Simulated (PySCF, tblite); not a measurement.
# C3H9FSi: changes of charge, electronic excitations, EPR parameters, part 3 of 4

tblite 0.8.0 and PySCF 2.14.0. Atoms count from 0.

### 17 Optimising the geometry with GFN2-xTB

This step treats C₃H₉FSi− (doublet).

Job settings and geometry (Å):

```
{"job": {"kind": "relax", "xc": "GFN2-xTB", "basis": "xTB"}, "charge": -1, "multiplicity": 2}
C     -0.458500     1.650600    -0.500200
Si     0.072200     0.120200     0.369600
C      1.683800    -0.580100    -0.319200
C     -1.264400    -1.166500     0.444300
F      0.404700     0.546000     1.964300
H     -0.766900     1.427100    -1.544400
H     -1.350200     2.106100    -0.007600
H      0.336300     2.422200    -0.511900
H      2.009100    -1.469600     0.231500
H      1.519400    -0.864200    -1.371300
H      2.464400     0.173400    -0.286000
H     -1.533400    -1.533700    -0.547800
H     -2.184900    -0.778800     0.951100
H     -0.926600    -2.058100     1.038100
```

Log:

```text
step      E/eV     max force
  0    -477.50927    4.023
  1    -477.93161    2.550
  2    -478.21920    1.080
  3    -478.33592    0.889
  4    -478.43946    0.876
  5    -478.51773    0.880
  6    -478.61379    0.855
  7    -478.69465    0.811
  8    -478.75300    0.698
  9    -478.77998    0.600
 10    -478.80425    0.763
 11    -478.89169    1.074
 12    -479.00735    1.319
 13    -479.09721    1.335
 14    -479.17727    0.774
 15    -479.22591    0.422
 16    -479.24359    0.237
 17    -479.24892    0.133
 18    -479.25100    0.099
 19    -479.25228    0.059
 20    -479.25267    0.039
 21    -479.25278    0.028
 22    -479.25283    0.020
 23    -479.25287    0.016
 24    -479.25289    0.015
 25    -479.25290    0.013
 26    -479.25292    0.016
 27    -479.25294    0.015
 28    -479.25296    0.007
 29    -479.21926    0.825
 30    -479.24473    0.434
 31    -479.25391    0.269
 32    -479.25505    0.176
 33    -479.25591    0.052
 34    -479.25596    0.034
 35    -479.25602    0.016
 36    -479.25603    0.015
 37    -479.25609    0.024
 38    -479.25612    0.020
 39    -479.25616    0.017
 40    -479.25621    0.018
 41    -479.25626    0.021
 42    -479.25630    0.020
 43    -479.25633    0.018
 44    -479.25637    0.018
 45    -479.25645    0.022
 46    -479.25655    0.028
 47    -479.25667    0.026
 48    -479.25679    0.033
 49    -479.25693    0.038
 50    -479.25720    0.046
 51    -479.25773    0.081
 52    -479.25852    0.107
 53    -479.25965    0.098
 54    -479.26042    0.205
 55    -479.26126    0.124
 56    -479.26256    0.079
 57    -479.26364    0.123
 58    -479.26482    0.118
 59    -479.26595    0.139
 60    -479.26714    0.110
 61    -479.26814    0.166
 62    -479.26932    0.104
 63    -479.27196    0.072
 64    -479.27402    0.096
 65    -479.27498    0.081
 66    -479.27551    0.066
 67    -479.27303    0.248
 68    -479.27606    0.058
 69    -479.27630    0.054
 70    -479.27709    0.064
 71    -479.27735    0.061
 72    -479.27784    0.050
 73    -479.27807    0.034
 74    -479.27827    0.036
 75    -479.27837    0.035
 76    -479.27858    0.047
 77    -479.27887    0.054
 78    -479.27930    0.051
 79    -479.27979    0.040
 80    -479.28006    0.072
 81    -479.28022    0.080
 82    -479.28051    0.057
 83    -479.28079    0.055
 84    -479.28134    0.067
 85    -479.28204    0.084
 86    -479.28300    0.106
 87    -479.28370    0.086
 88    -479.28428    0.113
 89    -479.28519    0.053
 90    -479.28582    0.043
 91    -479.28680    0.068
 92    -479.28709    0.038
 93    -479.28735    0.043
 94    -479.28808    0.064
 95    -479.28877    0.075
 96    -479.28960    0.058
 97    -479.29002    0.070
 98    -479.29030    0.089
 99    -479.29082    0.041
100    -479.29107    0.026
101    -479.29147    0.041
102    -479.29161    0.028
103    -479.29175    0.034
104    -479.29198    0.029
105    -479.29217    0.032
106    -479.29248    0.033
107    -479.29278    0.053
108    -479.29251    0.073
109    -479.29314    0.040
110    -479.29331    0.034
111    -479.29399    0.052
112    -479.29431    0.050
113    -479.29545    0.084
114    -479.29638    0.079
115    -479.29736    0.062
116    -479.29806    0.071
117    -479.29904    0.102
118    -479.30041    0.097
119    -479.30238    0.086
120    -479.30429    0.081
121    -479.30613    0.111
122    -479.30840    0.115
123    -479.30957    0.201
124    -479.30888    0.291
125    -479.30982    0.141
126    -479.30883    0.161
127    -479.31209    0.033
128    -479.31247    0.084
129    -479.31270    0.072
130    -479.31323    0.059
131    -479.31368    0.057
132    -479.31414    0.060
133    -479.31443    0.053
134    -479.31463    0.099
135    -479.31513    0.051
136    -479.31542    0.047
137    -479.31571    0.036
138    -479.31576    0.023
139    -479.31581    0.021
140    -479.31593    0.018
141    -479.31603    0.022
142    -479.31623    0.022
143    -479.31633    0.016
144    -479.31637    0.018
145    -479.31641    0.016
146    -479.31646    0.021
147    -479.31652    0.021
148    -479.31657    0.020
149    -479.31663    0.022
150    -479.31673    0.024
151    -479.31686    0.032
152    -479.31702    0.041
153    -479.31716    0.034
154    -479.31725    0.025
155    -479.31731    0.026
156    -479.31738    0.023
157    -479.31749    0.030
158    -479.31761    0.031
159    -479.31770    0.025
160    -479.31774    0.015
161    -479.31776    0.009
```

Hardware: 1 thread of Arm Neoverse V2, shared host.

Along the way: (not every step is listed)

```tsv
step	energy from step 0 (eV)	largest force (eV/Å)
0	0.0000	4.0229
1	-0.4223	2.5503
2	-0.7099	1.0799
3	-0.8266	0.8892
4	-0.9302	0.8763
5	-1.0085	0.8796
6	-1.1045	0.8550
7	-1.1854	0.8109
8	-1.2437	0.6984
22	-1.7436	0.0195
36	-1.7468	0.0149
50	-1.7479	0.0460
64	-1.7647	0.0963
78	-1.7700	0.0511
92	-1.7778	0.0379
106	-1.7832	0.0329
120	-1.7950	0.0812
134	-1.8054	0.0988
148	-1.8073	0.0201
156	-1.8081	0.0234
157	-1.8082	0.0302
158	-1.8083	0.0305
159	-1.8084	0.0248
160	-1.8085	0.0152
161	-1.8085	0.0090
```

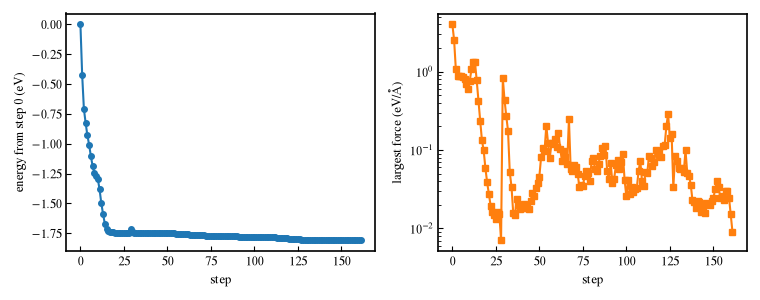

Energy and force, step by step.

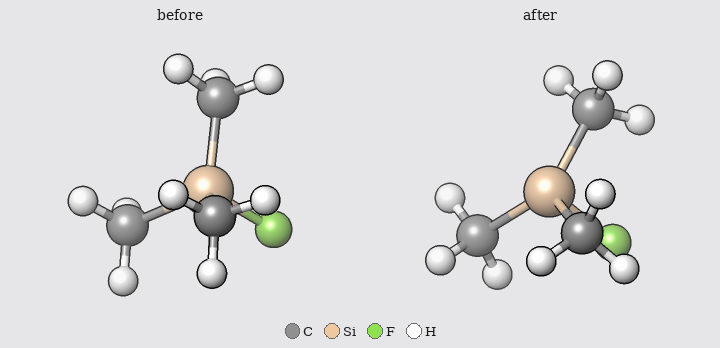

The geometry before (left) and after (right).

Distances of close pairs at the start and the end, largest changes first:

```tsv
bond	before (Å)	after (Å)	change (Å)
Si1–F4	1.684	1.846	+0.162
C0–Si1	1.839	1.934	+0.096
Si1–C3	1.857	1.932	+0.075
Si1–C2	1.887	1.935	+0.047
C3–H13	1.123	1.090	-0.033
C3–H12	1.120	1.088	-0.032
C0–H6	1.116	1.088	-0.028
C0–H5	1.111	1.088	-0.023
```

The end geometry stands in the next job.

### 18 Harmonic vibrations with GFN2-xTB

Job settings and geometry (Å):

```
{"job": {"kind": "ir", "xc": "GFN2-xTB", "basis": "xTB"}, "charge": -1, "multiplicity": 2}
C     -0.477707     1.847367    -0.321220
Si    -0.041213    -0.030265    -0.163752
C      1.739706    -0.667711    -0.570559
C     -1.374447    -1.249579     0.521276
F      0.516800     0.284619     1.567009
H      0.158000     2.326404    -1.063076
H     -1.509019     1.983772    -0.640198
H     -0.349964     2.386333     0.617436
H      2.389835    -0.681917     0.303982
H      1.710417    -1.677434    -0.974894
H      2.209928    -0.032731    -1.318467
H     -1.221245    -2.252303     0.127205
H     -2.372586    -0.932837     0.225285
H     -1.359490    -1.318276     1.608965
```

Log:

```text
mode    cm-1     km/mol
  1      68.9      0.19
  2      84.7      0.11
  3      97.7      0.02
  4     109.4      0.00
  5     115.1      0.00
  6     262.5     14.96
  7     292.5     12.93
  8     297.6     13.56
  9     316.6    108.52
 10     542.4      2.88
 11     658.3     40.14
 12     661.0     39.46
 13     786.1      0.30
 14     801.0     10.73
 15     803.9      4.17
 16     834.4    202.61
 17     834.7    214.74
 18     879.2    149.85
 19    1361.6      8.02
 20    1362.5      7.25
 21    1367.5      7.69
 22    1529.2      0.03
 23    1532.3      3.17
 24    1532.6      3.60
 25    1537.6      0.83
 26    1537.9      0.77
 27    1541.5     13.58
 28    2939.6     49.97
 29    2940.7     61.63
 30    2947.8    305.63
 31    2989.0      1.44
 32    2996.2    162.41
 33    2996.5    126.17
 34    3002.2    182.01
 35    3002.8    129.93
 36    3006.2    136.97
ZPE 290.513  H(298)-E 317.190  G(298)-E 202.452 kJ/mol  S 384.83 J/(mol K)
```

The strongest bands and the atoms that carry them (share of the mass-weighted mode):

```tsv
cm⁻¹	km/mol	atoms
834	202.6	Si1 17 %, H6 13 %, H13 12 %, H9 11 %
835	214.7	Si1 17 %, H12 15 %, H11 15 %
879	149.8	H13 16 %, H8 15 %, H7 15 %
2948	305.6	H8 34 %, H7 31 %, H13 28 %
2996	162.4	H11 29 %, H5 28 %, H6 20 %, H12 11 %
3002	182.0	H11 35 %, H5 24 %, H12 22 %
3003	129.9	H6 27 %, H10 23 %, H9 18 %, H12 15 %
3006	137.0	H10 30 %, H9 19 %, H5 19 %, H6 12 %
```

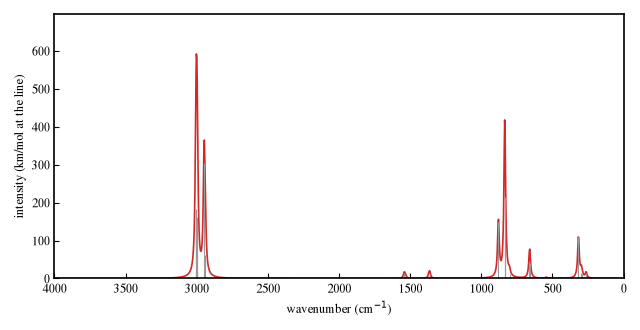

The infrared spectrum from these modes, unscaled. Lines are broadened to a width of 14 cm⁻¹ (Lorentzian).

### 19 Optimising the geometry at PBE0-D3(BJ)/ma-def2-SVP

This step treats C3H9FSi− (doublet).

The job, as its differences from that of step 18:

```diff
@@ -1,2 +1,2 @@
-{"job": {"kind": "ir", "xc": "GFN2-xTB", "basis": "xTB"}, "charge": -1, "multiplicity": 2}
+{"job": {"xc": "PBE0", "basis": "ma-def2-SVP", "d3": "d3bj", "grid": 1, "kind": "geom"}, "charge": -1, "multiplicity": 2}
 C     -0.477707     1.847367    -0.321220
```

Log:

```text
step   0  E = -508.51143949  max force = 0.040996
step   1  E = -508.52264653  max force = 0.032087
step   2  E = -508.53104361  max force = 0.027030
step   3  E = -508.53543659  max force = 0.026143
step   4  E = -508.53771962  max force = 0.009454
step   5  E = -508.53852624  max force = 0.003581
step   6  E = -508.53852961  max force = 0.001573
step   7  E = -508.53857287  max force = 0.000819
step   8  E = -508.53860916  max force = 0.000468
step   9  E = -508.53861243  max force = 0.001123
step  10  E = -508.53863474  max force = 0.001443
step  11  E = -508.53865203  max force = 0.000883
step  12  E = -508.53869196  max force = 0.000673
step  13  E = -508.53874987  max force = 0.001572
step  14  E = -508.53882382  max force = 0.001613
step  15  E = -508.53892149  max force = 0.000999
step  16  E = -508.53897040  max force = 0.000905
step  17  E = -508.53919455  max force = 0.001289
step  18  E = -508.53954146  max force = 0.000971
step  19  E = -508.54009749  max force = 0.001399
step  20  E = -508.54095633  max force = 0.001480
step  21  E = -508.54195439  max force = 0.002913
step  22  E = -508.54284283  max force = 0.002118
step  23  E = -508.54366644  max force = 0.005490
step  24  E = -508.54421822  max force = 0.002116
step  25  E = -508.54461193  max force = 0.001444
step  26  E = -508.54484145  max force = 0.000973
step  27  E = -508.54518480  max force = 0.002115
step  28  E = -508.54555463  max force = 0.002758
step  29  E = -508.54586677  max force = 0.002173
step  30  E = -508.54604800  max force = 0.001254
step  31  E = -508.54608597  max force = 0.000476
step  32  E = -508.54609774  max force = 0.000335
optimisation converged
```

Run time: 5.2 min. Hardware: 1 thread of Arm Neoverse V2, shared host; peak memory 0.7 GiB.

Step by step:

```tsv
step	energy from step 0 (eV)	largest force component (eV/Å)
0	0.0000	2.1081
1	-0.3050	1.6500
2	-0.5335	1.3899
3	-0.6530	1.3443
4	-0.7151	0.4861
5	-0.7371	0.1841
6	-0.7372	0.0809
7	-0.7383	0.0421
8	-0.7393	0.0241
9	-0.7394	0.0577
10	-0.7400	0.0742
11	-0.7405	0.0454
12	-0.7416	0.0346
13	-0.7432	0.0808
14	-0.7452	0.0829
15	-0.7478	0.0514
16	-0.7492	0.0465
17	-0.7553	0.0663
18	-0.7647	0.0499
19	-0.7798	0.0719
20	-0.8032	0.0761
21	-0.8304	0.1498
22	-0.8545	0.1089
23	-0.8769	0.2823
24	-0.8920	0.1088
25	-0.9027	0.0743
26	-0.9089	0.0500
27	-0.9183	0.1088
28	-0.9283	0.1418
29	-0.9368	0.1117
30	-0.9417	0.0645
31	-0.9428	0.0245
32	-0.9431	0.0172
```

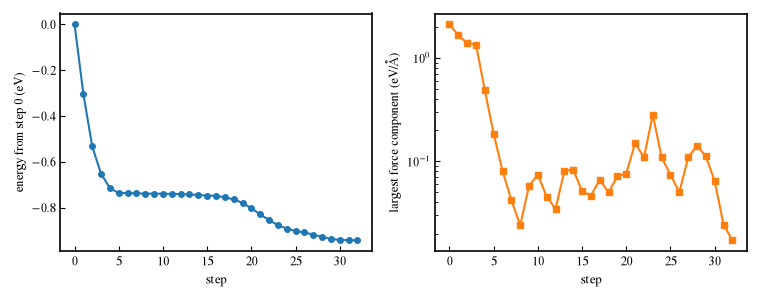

Energy and largest force along the relaxation.

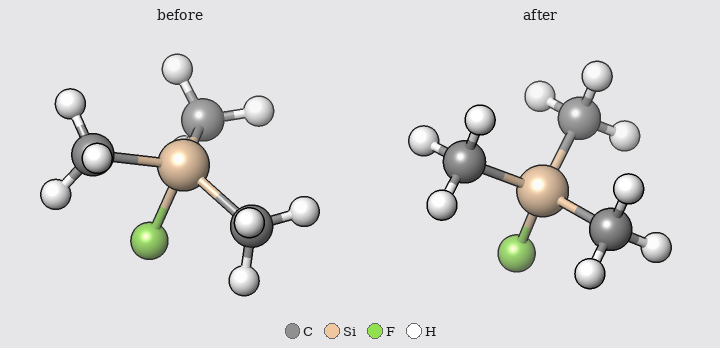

The geometry before (left) and after (right).

Close pairs (by a distance rule), those that changed most:

```tsv
bond	before (Å)	after (Å)	change (Å)
Si1–F4	1.846	1.662	-0.183
Si1–C2	1.935	1.865	-0.070
C0–Si1	1.934	1.865	-0.069
Si1–C3	1.932	1.865	-0.067
C2–H9	1.088	1.105	+0.017
C0–H6	1.088	1.105	+0.016
C3–H12	1.088	1.105	+0.016
C2–H10	1.088	1.103	+0.015
```

The next job starts from the end point, and lists it.

```tsv
at the end point	value
point group (found at 0.08 Å tolerance)	C3v
rotational constants (GHz, main isotopes)	3.319, 3.304, 3.140
⟨S²⟩	0.750
```

### 20 Harmonic vibrations (C₃H₉FSi− (doublet)): PBE0-D3(BJ)/ma-def2-SVP

Job settings and geometry (Å):

```
{"job": {"xc": "PBE0", "basis": "ma-def2-SVP", "d3": "d3bj", "grid": 2, "kind": "hessian"}, "charge": -1, "multiplicity": 2}
C     -0.489547     1.705953    -0.168078
Si     0.191866     0.061423     0.388664
C      1.496657    -0.556616    -0.791810
C     -1.160855    -1.199562     0.628362
F      0.917599     0.296529     1.865674
H      0.314193     2.451893    -0.285957
H     -0.984344     1.575122    -1.146917
H     -1.233493     2.097706     0.545317
H      1.927399    -1.513908    -0.454065
H      1.032748    -0.717444    -1.781470
H      2.312307     0.176262    -0.909461
H     -0.753166    -2.157783     0.991520
H     -1.658854    -1.380969    -0.340666
H     -1.919661    -0.843676     1.345072
```

Log:

```text
coarse grid: 11552 points
cycle   1  E = -508.3579300359  dE =  1.099e-01  |g| = 4.743e-01  |ddm| = 1.430e+01
cycle   2  E = -508.3020280246  dE =  5.590e-02  |g| = 6.645e-01  |ddm| = 4.485e+01
cycle   3  E = -508.4797394369  dE = -1.777e-01  |g| = 7.963e-02  |ddm| = 3.604e+00
cycle   4  E = -508.4826576896  dE = -2.918e-03  |g| = 2.345e-02  |ddm| = 3.555e+00
cycle   5  E = -508.4831124743  dE = -4.548e-04  |g| = 3.415e-03  |ddm| = 5.291e+00
cycle   6  E = -508.4831395310  dE = -2.706e-05  |g| = 1.556e-03  |ddm| = 2.017e+00
cycle   7  E = -508.4831423160  dE = -2.785e-06  |g| = 3.122e-04  |ddm| = 4.940e-01
final grid: 105504 points
cycle   8  E = -508.5460704094  dE = -6.927e-05  |g| = 4.694e-03  |ddm| = 3.457e+00
cycle   9  E = -508.5460719244  dE = -1.515e-06  |g| = 5.205e-03  |ddm| = 1.140e+00
cycle  10  E = -508.5460864285  dE = -1.450e-05  |g| = 4.578e-04  |ddm| = 8.703e-02
cycle  11  E = -508.5460866840  dE = -2.554e-07  |g| = 3.446e-04  |ddm| = 1.581e-01
cycle  12  E = -508.5460868186  dE = -1.346e-07  |g| = 6.432e-05  |ddm| = 1.522e-01
cycle  13  E = -508.5460868301  dE = -1.149e-08  |g| = 2.287e-05  |ddm| = 2.954e-02
cycle  14  E = -508.5460868349  dE = -4.864e-09  |g| = 7.857e-06  |ddm| = 2.496e-02
cycle  15  E = -508.5460868356  dE = -6.968e-10  |g| = 3.026e-06  |ddm| = 1.140e-02
cycle  16  E = -508.5460868356  dE = -3.672e-11  |g| = 1.530e-06  |ddm| = 2.823e-03
converged SCF energy = -508.5460868356

mode    cm-1
  1     145.3
  2     166.3
  3     167.5
  4     184.2
  5     185.9
  6     215.8
  7     254.5
  8     255.3
  9     614.6
 10     673.3
 11     694.4
 12     695.8
 13     761.2
 14     765.6
 15     766.5
 16     846.0
 17     846.4
 18     871.6
 19    1253.2
 20    1253.5
 21    1256.6
 22    1412.5
 23    1412.6
 24    1413.2
 25    1424.0
 26    1424.2
 27    1430.1
 28    3015.2
 29    3015.8
 30    3017.4
 31    3113.5
 32    3123.9
 33    3125.1
 34    3137.1
 35    3137.3
 36    3143.6
ZPE 294.395  H(298)-E 318.992  G(298)-E 212.106 kJ/mol  S 358.50 J/(mol K)
```

Run time: 12 min. Hardware: 1 thread of Arm Neoverse V2, shared host; peak memory 2.3 GiB.

Zero-point energy 294.39 kJ/mol (xTB gave 290.51).

### 21 Single point (C3H9FSi): wB97X-D3(BJ)/ma-def2-TZVP

Geometry: PBE0-D3(BJ)/ma-def2-SVP, that of another charge or spin state.

The job, as its differences from that of step 20:

```diff
@@ -1,2 +1,2 @@
-{"job": {"xc": "PBE0", "basis": "ma-def2-SVP", "d3": "d3bj", "grid": 2, "kind": "hessian"}, "charge": -1, "multiplicity": 2}
+{"job": {"kind": "sp", "xc": "wB97X", "basis": "ma-def2-TZVP", "d3": "d3bj", "grid": 2}, "charge": 0, "multiplicity": 1}
 C     -0.489547     1.705953    -0.168078
```

Log:

```text
coarse grid: 11552 points
cycle   1  E = -509.3308250809  dE =  1.787e-01  |g| = 6.016e-01  |ddm| = 2.440e+00
cycle   2  E = -509.3358299707  dE = -5.005e-03  |g| = 6.774e-01  |ddm| = 6.142e-01
cycle   3  E = -509.3980518996  dE = -6.222e-02  |g| = 5.209e-02  |ddm| = 2.620e-01
cycle   4  E = -509.3986208721  dE = -5.690e-04  |g| = 2.283e-02  |ddm| = 5.118e-02
cycle   5  E = -509.3987456541  dE = -1.248e-04  |g| = 3.292e-03  |ddm| = 1.901e-02
cycle   6  E = -509.3987485481  dE = -2.894e-06  |g| = 6.482e-04  |ddm| = 4.162e-03
final grid: 105504 points
cycle   7  E = -509.3908275885  dE = -4.635e-05  |g| = 7.196e-03  |ddm| = 3.169e-02
cycle   8  E = -509.3908274261  dE =  1.624e-07  |g| = 7.528e-03  |ddm| = 6.087e-03
cycle   9  E = -509.3908347116  dE = -7.285e-06  |g| = 5.218e-04  |ddm| = 2.729e-03
cycle  10  E = -509.3908347595  dE = -4.790e-08  |g| = 1.721e-04  |ddm| = 4.222e-04
cycle  11  E = -509.3908347679  dE = -8.406e-09  |g| = 2.828e-05  |ddm| = 1.779e-04
converged SCF energy = -509.3908347679
```

Run time: 12 s. Hardware: 1 thread of Arm Neoverse V2, shared host; peak memory 1 GiB.

### 22 Single point (C3H9FSi− (doublet)): wB97X-D3(BJ)/ma-def2-TZVP

Geometry: PBE0-D3(BJ)/ma-def2-SVP.

The job, as its differences from that of step 21:

```diff
@@ -1,2 +1,2 @@
-{"job": {"kind": "sp", "xc": "wB97X", "basis": "ma-def2-TZVP", "d3": "d3bj", "grid": 2}, "charge": 0, "multiplicity": 1}
+{"job": {"kind": "sp", "xc": "wB97X", "basis": "ma-def2-TZVP", "d3": "d3bj", "grid": 2}, "charge": -1, "multiplicity": 2}
 C     -0.489547     1.705953    -0.168078
```

Log:

```text
final grid: 105504 points
cycle   1  E = -509.3597174808  dE = -2.299e-03  |g| = 2.474e-02  |ddm| = 6.260e+01
cycle   2  E = -509.3603271442  dE = -6.097e-04  |g| = 1.948e-02  |ddm| = 4.434e+01
cycle   3  E = -509.3606421295  dE = -3.150e-04  |g| = 6.011e-03  |ddm| = 2.357e+01
cycle   4  E = -509.3608189511  dE = -1.768e-04  |g| = 4.030e-03  |ddm| = 2.399e+01
cycle   5  E = -509.3612034056  dE = -3.845e-04  |g| = 2.674e-03  |ddm| = 6.708e+01
cycle   6  E = -509.3613944393  dE = -1.910e-04  |g| = 1.607e-03  |ddm| = 5.146e+01
cycle   7  E = -509.3614940342  dE = -9.959e-05  |g| = 5.935e-04  |ddm| = 5.475e+01
cycle   8  E = -509.3615025942  dE = -8.560e-06  |g| = 2.121e-04  |ddm| = 1.612e+01
cycle   9  E = -509.3615034612  dE = -8.671e-07  |g| = 1.016e-04  |ddm| = 6.017e+00
cycle  10  E = -509.3615035379  dE = -7.665e-08  |g| = 3.116e-05  |ddm| = 9.902e-01
cycle  11  E = -509.3615035457  dE = -7.821e-09  |g| = 1.331e-05  |ddm| = 2.482e-01
converged SCF energy = -509.3615035457
```

It took 25 s on 1 thread of Arm Neoverse V2, shared host; peak memory 1.2 GiB.

### 23 Single point (C3H9FSi− (doublet)): wB97X-D3(BJ)/ma-def2-TZVP in N,N-dimethylformamide

Geometry: PBE0-D3(BJ)/ma-def2-SVP.

The job, as its differences from that of step 22:

```diff
@@ -1,2 +1,2 @@
-{"job": {"kind": "sp", "xc": "wB97X", "basis": "ma-def2-TZVP", "d3": "d3bj", "grid": 2}, "charge": -1, "multiplicity": 2}
+{"job": {"kind": "sp", "xc": "wB97X", "basis": "ma-def2-TZVP", "d3": "d3bj", "grid": 2, "solvent": "N,N-dimethylformamide"}, "charge": -1, "multiplicity": 2}
 C     -0.489547     1.705953    -0.168078
```

Log:

```text
final grid: 105504 points
cycle   1  E = -509.4062199368  dE = -3.583e-03  |g| = 1.682e-02  |ddm| = 1.459e+02
cycle   2  E = -509.4075970572  dE = -1.377e-03  |g| = 1.025e-02  |ddm| = 9.381e+01
cycle   3  E = -509.4082540335  dE = -6.570e-04  |g| = 7.638e-03  |ddm| = 6.132e+01
cycle   4  E = -509.4088352931  dE = -5.813e-04  |g| = 3.830e-03  |ddm| = 8.344e+01
cycle   5  E = -509.4089581348  dE = -1.228e-04  |g| = 2.013e-03  |ddm| = 3.481e+01
cycle   6  E = -509.4089874153  dE = -2.928e-05  |g| = 8.307e-04  |ddm| = 1.624e+01
cycle   7  E = -509.4089913782  dE = -3.963e-06  |g| = 2.617e-04  |ddm| = 4.307e+00
cycle   8  E = -509.4089919433  dE = -5.651e-07  |g| = 9.323e-05  |ddm| = 2.468e-01
cycle   9  E = -509.4089920153  dE = -7.206e-08  |g| = 4.168e-05  |ddm| = 2.546e-01
cycle  10  E = -509.4089920285  dE = -1.319e-08  |g| = 2.098e-05  |ddm| = 1.020e-01
cycle  11  E = -509.4089920331  dE = -4.541e-09  |g| = 1.080e-05  |ddm| = 1.009e-01
converged SCF energy = -509.4089920331
```

Run time: 23 s. Hardware: 1 thread of Arm Neoverse V2, shared host; peak memory 1.2 GiB.

[end of part 3 of 4]
